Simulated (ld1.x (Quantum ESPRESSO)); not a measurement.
# Pseudopotential generation for phosphorus: PAW, LDA (PZ)

Aim: build the potential from the settings below, then test how well it stands in for the atom: other configurations, scattering, ghost states and the plane-wave cutoff that it needs.

Method: ld1.x (Quantum ESPRESSO) 7.5, LDA (PZ), non-relativistic.

### 1 The design

Typed settings, in words:

```json
{
 "element": "phosphorus (P, Z = 15)",
 "type": "PAW",
 "frozen core": "[He]",
 "valence charge": "13",
 "reference configuration": "2s2 2p6 3s2 3p3",
 "partial waves": "2s (bound): rcut 0.85, rcutus 0.95 bohr; 3s (bound): rcut 0.85, rcutus 0.95 bohr; 2p (bound): rcut 0.75, rcutus 0.80 bohr; 3p (bound): rcut 0.75, rcutus 0.80 bohr; 3d channel at 0.05 Ry: rcut 0.65, rcutus 0.90 bohr",
 "local potential": "all-electron potential smoothed inside 0.70 bohr (lloc = -1)",
 "core correction": "not asked for",
 "augmentation charge": "BESSEL, radius 0.45 bohr"
}
```

An earlier all-electron run gives the scale for the radii.

All-electron outer shells of the reference configuration (LDA (PZ), non-relativistic, ld1.x):

```
shell  level (eV)  outermost node (bohr)  outermost maximum (bohr)
   1s    -2069.76                      –                      0.07
   2s     -172.22                   0.14                      0.42
   2p     -124.53                      –                      0.36
   3s      -13.95                   0.66                      1.58
   3p       -5.61                   0.64                      1.83
```

### 2 Generating the potential

Contents of P.in:

```
 &input
   title='P', zed=15., rel=0, dft='PZ', iswitch=3,
   config='[Ne] 3s2 3p3 3d-2',
   nld=3, rlderiv=1.05, eminld=-15.0, emaxld=5.0, deld=0.04
 /
 &inputp
   pseudotype=3, lpaw=.true., tm=.true., lloc=-1, rcloc=0.70,
   nlcc=.false.,
   which_augfun='BESSEL', rmatch_augfun=0.45,
   file_pseudopw='P.UPF', file_wfcaegen='ae.wfc', file_wfcncgen='nc.wfc', file_beta='beta', file_chi='chi', file_wfcusgen='us.wfc'
 /
5
2S  1  0   2.00   0.00  0.85  0.95  0.0
3S  2  0   2.00   0.00  0.85  0.95  0.0
2P  2  1   6.00   0.00  0.75  0.80  0.0
3P  3  1   3.00   0.00  0.75  0.80  0.0
3D  3  2  -2.00   0.05  0.65  0.90  0.0
 &test
   configts(1)='2s2 2p6 3s2 3p3'
 /
```

Launch:

```console
ld1.x < P.in > P.out
```

Output in P.out (without the banner and most projector matrices):

```text
     Program LD1 v.7.5

     !!!!!!!!!!!!!!!!!!! WARNING !!!!!!!!!!!!!!!!!!!!!!!
     Message from routine ld1_readin:
     US requires at least two energies per channel 3D
     !!!!!!!!!!!!!!!!!!!!!!!!!!!!!!!!!!!!!!!!!!!!!!!!!!!
     --------------------------- All-electron run ----------------------------

     P

     atomic number is 15.00
     dft =PZ   lsd =0 sic =0 latt =0  beta=0.20 tr2=1.0E-14
     Exchange-correlation= PZ
                           (   1   1   0   0   0   0   0)
     mesh =1147 r(mesh) = 101.18493 a.u. xmin = -7.00 dx = 0.01250
     1 Ry =  13.60569312 eV

     n l     nl                  e(Ry)          e(Ha)          e(eV)
     1 0     1S 1( 2.00)      -152.1246       -76.0623     -2069.7605
     2 0     2S 1( 2.00)       -12.6580        -6.3290      -172.2208
     2 1     2P 1( 6.00)        -9.1526        -4.5763      -124.5277
     3 0     3S 1( 2.00)        -1.0250        -0.5125       -13.9454
     3 1     3P 1( 3.00)        -0.4126        -0.2063        -5.6133

     final scf error:  6.5E-15 reached in  24 iterations

     Etot =    -679.879536 Ry,    -339.939768 Ha,   -9250.232328 eV

     Ekin =     678.346646 Ry,     339.173323 Ha,    9229.376293 eV
     Encl =   -1620.789226 Ry,    -810.394613 Ha,  -22051.960828 eV
     Eh   =     306.118694 Ry,     153.059347 Ha,    4164.957004 eV
     Exc  =     -43.555649 Ry,     -21.777825 Ha,    -592.604797 eV

     normalization and overlap integrals

     s(1S/1S) =  1.000000  <r> =   0.1043  <r2> =    0.0146  r(max) =   0.0684
     s(2S/2S) =  1.000000  <r> =   0.5240  <r2> =    0.3275  r(max) =   0.4240
     s(2P/2P) =  1.000000  <r> =   0.4868  <r2> =    0.2978  r(max) =   0.3559
     s(3S/3S) =  1.000000  <r> =   1.8992  <r2> =    4.2091  r(max) =   1.5753
     s(3P/3P) =  1.000000  <r> =   2.3722  <r2> =    6.7867  r(max) =   1.8302

     ------------------------ End of All-electron run ------------------------

     --------------------- Generating PAW atomic setup --------------------

      Generating local potential from pseudized AE potential:
      Matching radius rcloc =   0.7000

      Local pseudo, rcloc= 0.699 Estimated cut-off energy=    48.64 Ry

      Computing core charge for PAW:

       r > 0.14 : true rho core
       r < 0.14 : rho core = a sin(br)/r    a=  86.84  b=  17.20

      Integrated core pseudo-charge :   1.19
      Wfc-us  2S rcutus= 0.944  Estimated cut-off energy=    60.17 Ry
      Wfc-us  3S rcutus= 0.944  Estimated cut-off energy=   126.79 Ry
      Wfc-us  2P rcutus= 0.792  Estimated cut-off energy=   130.37 Ry
      Wfc-us  3P rcutus= 0.792  Estimated cut-off energy=   246.18 Ry
      Wfc-us  3D rcutus= 0.898  Estimated cut-off energy=   129.75 Ry

     Required augmentation: BESSEL   radius:    0.450000
     Suggested rho cutoff for augmentation: 487.41 Ry

     Estimated PAW energy = -266.536350 Ryd

     The PAW screened D coefficients
     1.43067     4.16474     0.00000     0.00000     0.00000
     4.16474     1.82878     0.00000     0.00000     0.00000
     0.00000     0.00000    -7.84463    -1.45773     0.00000
     0.00000     0.00000    -1.45773    -0.96940     0.00000
     0.00000     0.00000     0.00000     0.00000    -0.09619

     The PAW descreened D coefficients (US)
     4.94638    -2.75773     0.00000     0.00000     0.00000
    -2.75773    -4.12537     0.00000     0.00000     0.00000
     0.00000     0.00000     7.21155    -0.73120     0.00000
     0.00000     0.00000    -0.73120    -1.67666     0.00000
     0.00000     0.00000     0.00000     0.00000    -0.11138

     ------------------- End of pseudopotential generation -------------------

     [... the all-electron block is printed once more ...]


     Computing logarithmic derivative in   1.04940
     Computing logarithmic derivative in   1.04940
     Computing the partial wave expansion
     R is outside the sphere for l=    0 j= 0.00
     R is outside the sphere for l=    0 j= 0.00
     R is outside the sphere for l=    1 j= 0.00
     R is outside the sphere for l=    1 j= 0.00
     R is outside the sphere for l=    2 j= 0.00

     ---------------------- Testing the pseudopotential ----------------------

     P

     atomic number is 15.00   valence charge is 13.00
     dft = SLA  PZ   NOGX NOGC   lsd =0 sic =0 latt =0  beta=0.20 tr2=1.0E-14
     mesh =1147 r(mesh) = 101.18493 xmin = -7.00 dx = 0.01250

     n l     nl             e AE (Ry)        e PS (Ry)    De AE-PS (Ry)
     1 0     2S   1( 2.00)      -12.65800      -12.65800        0.00000
     2 1     2P   1( 6.00)       -9.15262       -9.15262        0.00000
     2 0     3S   1( 2.00)       -1.02496       -1.02496        0.00000
     3 1     3P   1( 3.00)       -0.41257       -0.41257        0.00000

     eps = 4.0E-15  iter =  1

     Etot =    -679.879536 Ry,    -339.939768 Ha,   -9250.232328 eV
     Etotps =  -266.536351 Ry,    -133.268176 Ha,   -3626.411802 eV

     Ekin =     256.604263 Ry,     128.302132 Ha,    3491.278861 eV
     Encl =    -653.914339 Ry,    -326.957169 Ha,   -8896.957822 eV
     Ehrt =     174.329373 Ry,      87.164687 Ha,    2371.871958 eV
     Ecxc =     -43.555649 Ry,     -21.777825 Ha,    -592.604799 eV

     ---------------------- End of pseudopotential test ----------------------
```

Wall time 1.1 s (1 thread, shared host). (Generation and the later configuration tests together.)

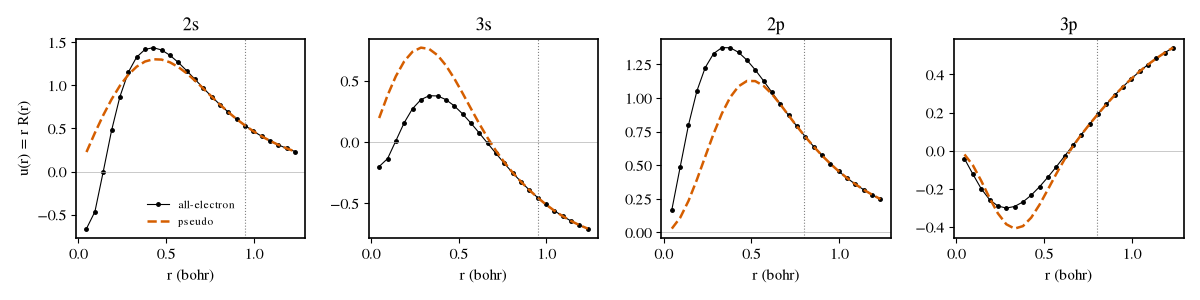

All-electron and pseudo partial waves (2s, 3s, 2p, 3p), with the matching radii dotted. The curves join 26 sampled radii.

(Continued in part 2 of 2.)
